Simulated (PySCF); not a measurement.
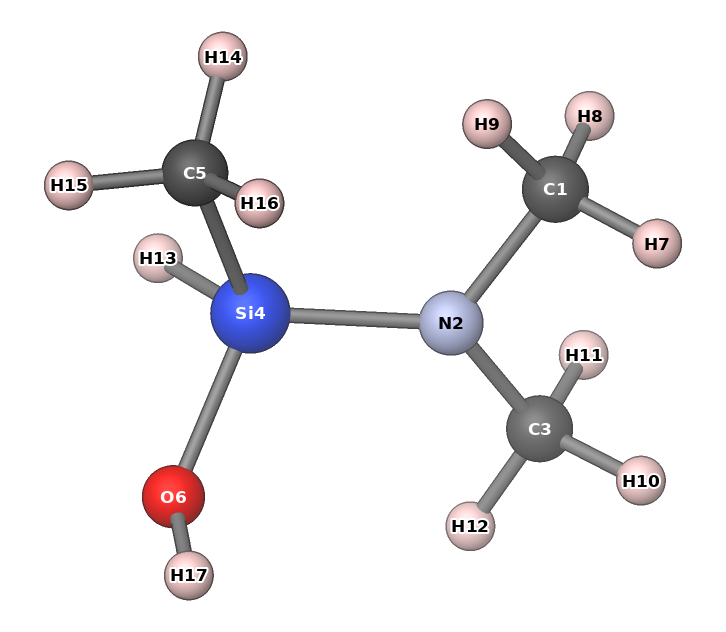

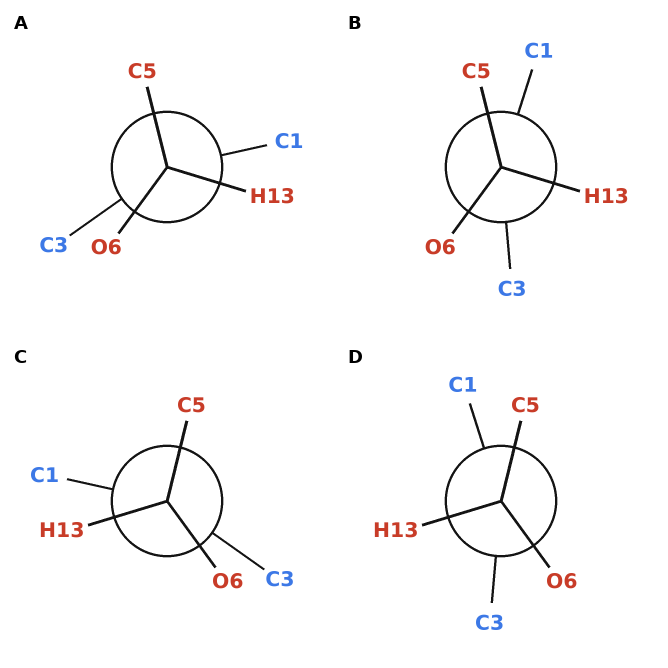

Atoms fade into the background with distance from the viewer. Bonds that would overlap in a projection are set slightly apart. Geometry: a frame of a GFN2-xTB molecular-dynamics simulation, not a minimum.

Question: Which Newman projection shows the view along Si4–N2, with Si4 in front?

Answer: D. The torsion angle O6–Si4–N2–C1 is −162°, antiperiplanar (anti).

Cost: the PBE0/pcSseg-1 NMR shielding run behind this (17 atoms in its input) took 20 s of wall time on one thread of Intel Xeon Platinum 8488C, with a peak memory of 0.82 GiB. The host was shared with other jobs, which can slow a run.
